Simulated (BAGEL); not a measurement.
# C2H3ClSi (SMILES ClC1=C[SiH2]1): PBE0/def2-SVP (density fitting with qzvpp-jkfit)

Aim: the energy change on altering one bond length of C2H3ClSi at PBE0/def2-SVP (density fitting with qzvpp-jkfit), from 2 runs. 

The results are computed with BAGEL 1.2.2.

## (1) Starting point

C2H3ClSi: 7 atoms, total charge 0, spin state singlet. As SMILES, `ClC1=C[SiH2]1`. The coordinates come from a PBE0-D4/def2-TZVP relaxation.

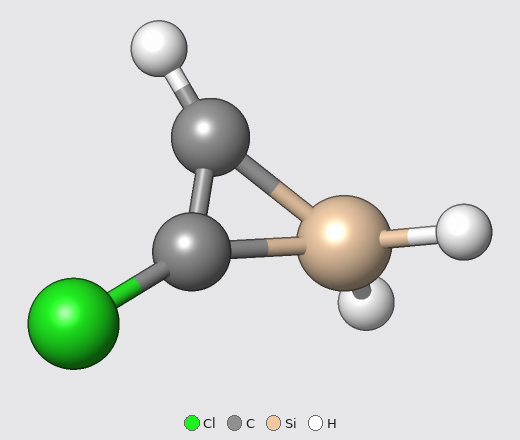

Viewed from a chosen angle; chlorine green, carbon grey, silicon light orange, hydrogen white.

## (2) The energy at PBE0/def2-SVP (density fitting with qzvpp-jkfit)

input.json reads:

```json
{ "bagel" : [

{
  "title" : "molecule",
  "basis" : "svp",
  "df_basis" : "qzvpp-jkfit",
  "angstrom" : true,
  "geometry" : [
    { "atom" : "Cl", "xyz" : [   -1.169200,   -2.293300,    0.411500 ] },
    { "atom" : "C", "xyz" : [   -0.358000,   -0.819900,    0.163200 ] },
    { "atom" : "C", "xyz" : [    0.836800,   -0.330000,    0.466700 ] },
    { "atom" : "Si", "xyz" : [   -0.185900,    0.871600,   -0.438900 ] },
    { "atom" : "H", "xyz" : [    1.727500,   -0.673800,    0.975600 ] },
    { "atom" : "H", "xyz" : [   -0.837800,    2.011300,    0.248800 ] },
    { "atom" : "H", "xyz" : [    0.047800,    1.166200,   -1.872600 ] }
  ]
},
{ "title" : "ks", "xc_func" : "pbe0" },
{ "title" : "print", "file" : "orbitals.molden", "orbitals" : true }

]}
```

Run with:

```bash
BAGEL_NUM_THREADS=1 BAGEL input.json > input.out
```

What it wrote:

```text
* using 1 threads per process

  ===============================================================
  ===============================================================

  *** Geometry ***

  { "atom" : "Cl", "xyz" : [     -2.209468,     -4.333709,      0.777622 ] },
  { "atom" : "C", "xyz" : [     -0.676522,     -1.549386,      0.308403 ] },
  { "atom" : "C", "xyz" : [      1.581323,     -0.623610,      0.881935 ] },
  { "atom" : "Si", "xyz" : [     -0.351300,      1.647085,     -0.829401 ] },
  { "atom" : "H", "xyz" : [      3.264502,     -1.273297,      1.843617 ] },
  { "atom" : "H", "xyz" : [     -1.583213,      3.800806,      0.470164 ] },
  { "atom" : "H", "xyz" : [      0.090329,      2.203799,     -3.538701 ] },

  Number of auxiliary basis functions:      460

  Since a DF basis is specified, we compute 2- and 3-index integrals:
    o Being stored without compression. Storage requirement is 0.023 GB

  Number of basis functions:       79
  Number of electrons      :       46

    * METHOD: MOLECULE                             0.19

  *** Kohn-Sham DFT ***

    * Removing 12306 points whose weight is below 1.00e-10
    * Grid points: 92036

  === Nuclear Repulsion ===
   179.9223186299

       - DIIS with orbital gradients will be used.

  === KS iteration (pbe0 / svp) ===
      0       -797.47986982          0.11845560           0.29
      1       -790.70116846          0.12972058           0.27
      2       -731.51224112          0.17142602           0.27
      3       -812.03637833          0.14594418           0.27
      4       -824.21133942          0.06837595           0.27
      5       -826.65975441          0.01933268           0.27
      6       -826.83306427          0.01766705           0.27
      7       -826.95313116          0.00586508           0.27
      8       -826.96810149          0.00077115           0.27
      9       -826.96838410          0.00033031           0.27
     10       -826.96843267          0.00004544           0.27
     11       -826.96843387          0.00000762           0.27
     12       -826.96843390          0.00000204           0.27
     13       -826.96843391          0.00000065           0.27
     14       -826.96843391          0.00000016           0.27
     15       -826.96843391          0.00000005           0.27
     16       -826.96843391          0.00000004           0.27
     17       -826.96843391          0.00000001           0.26
    * SCF iteration converged.

    * Permanent dipole moment:
           (   -0.268406,    -0.364882,     0.033294) a.u.

    * METHOD: KS                                   5.27

    * METHOD: PRINT                                0.02

  ===============================================================
```

Wall time 5.7 s (1 thread of Arm Neoverse V1, shared host); peak memory 0.36 GiB.

## (3) The distorted shape at the same level

calc.json reads:

```json
{ "bagel" : [

{
  "title" : "molecule",
  "basis" : "svp",
  "df_basis" : "qzvpp-jkfit",
  "angstrom" : true,
  "geometry" : [
    { "atom" : "Cl", "xyz" : [      -1.881732,      -2.018271,       0.004396 ] },
    { "atom" : "C", "xyz" : [      -1.070532,      -0.544871,      -0.243904 ] },
    { "atom" : "C", "xyz" : [       0.124268,      -0.054971,       0.059596 ] },
    { "atom" : "Si", "xyz" : [      -0.898432,       1.146629,      -0.846004 ] },
    { "atom" : "H", "xyz" : [       1.727500,      -0.673800,       0.975600 ] },
    { "atom" : "H", "xyz" : [      -1.550332,       2.286329,      -0.158304 ] },
    { "atom" : "H", "xyz" : [      -0.664732,       1.441229,      -2.279704 ] }
  ]
},

{ "title" : "ks", "xc_func" : "pbe0" },

{ "title" : "print", "file" : "orbitals.molden", "orbitals" : true }

]}
```

Run with:

```bash
BAGEL_NUM_THREADS=1 BAGEL calc.json > calc.out
```

What it wrote:

```text
* using 1 threads per process

  ===============================================================
  ===============================================================

  *** Geometry ***

  { "atom" : "Cl", "xyz" : [     -3.555958,     -3.813979,      0.008307 ] },
  { "atom" : "C", "xyz" : [     -2.023012,     -1.029657,     -0.460912 ] },
  { "atom" : "C", "xyz" : [      0.234832,     -0.103880,      0.112620 ] },
  { "atom" : "Si", "xyz" : [     -1.697790,      2.166815,     -1.598716 ] },
  { "atom" : "H", "xyz" : [      3.264502,     -1.273297,      1.843617 ] },
  { "atom" : "H", "xyz" : [     -2.929703,      4.320536,     -0.299151 ] },
  { "atom" : "H", "xyz" : [     -1.256161,      2.723528,     -4.308016 ] },

  Number of auxiliary basis functions:      460

  Since a DF basis is specified, we compute 2- and 3-index integrals:
    o Being stored without compression. Storage requirement is 0.023 GB

  Number of basis functions:       79
  Number of electrons      :       46

    * METHOD: MOLECULE                             0.20

  *** Kohn-Sham DFT ***

    * Removing 11616 points whose weight is below 1.00e-10
    * Grid points: 92726

  === Nuclear Repulsion ===
   177.1897392063

       - DIIS with orbital gradients will be used.

  === KS iteration (pbe0 / svp) ===
      0       -797.22701750          0.11103890           0.30
      1       -788.99880601          0.13115845           0.28
      2       -732.23529577          0.17363867           0.28
      3       -808.68273640          0.14997560           0.29
      4       -824.28395519          0.06361491           0.29
      5       -826.54786626          0.02314792           0.28
      6       -826.62770406          0.02158421           0.28
      7       -826.83512226          0.00283785           0.28
      8       -826.83842196          0.00094591           0.29
      9       -826.83906649          0.00028074           0.29
     10       -826.83912196          0.00007928           0.29
     11       -826.83912685          0.00002429           0.28
     12       -826.83912719          0.00000507           0.28
     13       -826.83912720          0.00000210           0.28
     14       -826.83912720          0.00000069           0.29
     15       -826.83912720          0.00000012           0.28
     16       -826.83912720          0.00000004           0.29
     17       -826.83912720          0.00000003           0.29
     18       -826.83912720          0.00000001           0.29
    * SCF iteration converged.

    * Permanent dipole moment:
           (    0.111786,    -0.468508,     0.233288) a.u.

    * METHOD: KS                                   5.84

    * METHOD: PRINT                                0.02

  ===============================================================
```

It took 6.3 s on 1 thread of Arm Neoverse V1, shared host; peak memory 0.37 GiB.

## (4) What came out

Level: PBE0/def2-SVP (density fitting with qzvpp-jkfit).

| quantity | value |
| --- | --- |
| first shape: total energy | -826.96843 Eh |
| first shape: dipole moment | 1.15 D |
| first shape: HOMO energy | -7.74 eV |
| first shape: LUMO energy | -0.20 eV |
| first shape: HOMO–LUMO gap | 7.55 eV |
| distorted shape: total energy | -826.83913 Eh |
| distorted shape: dipole moment | 1.36 D |
| distorted shape: HOMO energy | -7.53 eV |
| distorted shape: LUMO energy | -2.51 eV |
| distorted shape: HOMO–LUMO gap | 5.03 eV |
| energy change with the C3–H5 bond stretched from 1.082 to 1.947 Å | 3.519 eV |

**Reading.** With the C3–H5 bond stretched from 1.082 to 1.947 Å the energy rises by 3.52 eV (339 kJ/mol). The first shape isn't relaxed at this level, so the change isn't measured from a minimum. A restricted reference can't describe the breaking bond well at this length.
